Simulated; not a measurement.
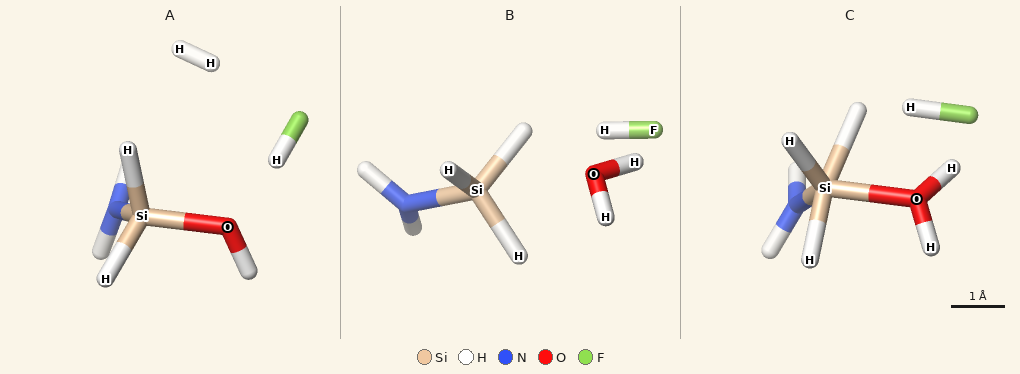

Three geometries of SiNH8OF: a saddle point and the two minima that it joins, in shuffled order. A stick model, seen from a free direction. Sticks join atoms that are closer than about 1.2 times the sum of their covalent radii (a little more with hydrogen).

Stationary points at PBE0-D4/def2-TZVP, single-point energies with CCSD(T)/CBS, PBE-QIDH, wB97M-V (def2-TZVPP where no basis is named). The energies are electronic, without zero-point or thermal terms, and both ends are the minima reached downhill from the saddle, with any fragments still in contact. CCSD(T)/CBS stands for a frozen-core estimate: MP2 correlation extrapolated from def2-TZVPP and def2-QZVPP, CCSD(T) minus MP2 from the smaller set.

Q: Which frame is the transition state, what reaction does it lead through, and what barrier is to be expected?

A: Frame C is the saddle point. Counted by bonded pieces, B holds HF + H₂O + SiH₅N and A holds HF + H₂ + SiH₅NO. From B over the saddle to A, bonds form: O–Si (2.97 → 1.84 → 1.68 Å), H–H (1.55 → 1.03 → 0.75 Å), F–H (2.04 → 1.36 → 0.95 Å). Bonds break: H–Si (1.51 → 1.73 → 4.09 Å), H–O (0.96 → 1.05 → 1.65 Å), F–H (0.94 → 1.12 → 2.48 Å). The saddle has one imaginary mode, 748i cm⁻¹. With CCSD(T)/CBS the barrier is 23.0 kcal/mol from B and 46.5 kcal/mol from A, and A lies 23.6 kcal/mol below B.

```csv
level,barrier from B (kcal/mol),barrier from A (kcal/mol),A less B (kcal/mol)
CCSD(T)/CBS,23.0,46.5,−23.6
PBE-QIDH,20.2,43.2,−23.0
wB97M-V,20.6,43.6,−23.0
```

Cost: 9 of the runs behind this (inputs of 12 atoms) took 4 s to 1.8 min of wall time each (median 6.5 s), on 4 threads of Arm Neoverse V1. Among them: wB97M-V/def2-TZVPP (3 runs), 6 to 6.5 s each; PBE0-D4/def2-TZVP vibrational analysis (3 runs), 94 s to 1.8 min each. Launch command: `dft run in.yaml --threads 4 --pin off --events-out ev --progress --plain --max-ram 9574MiB`. This isn't a like-for-like benchmark. The hosts were shared with other jobs. The program was a development build.
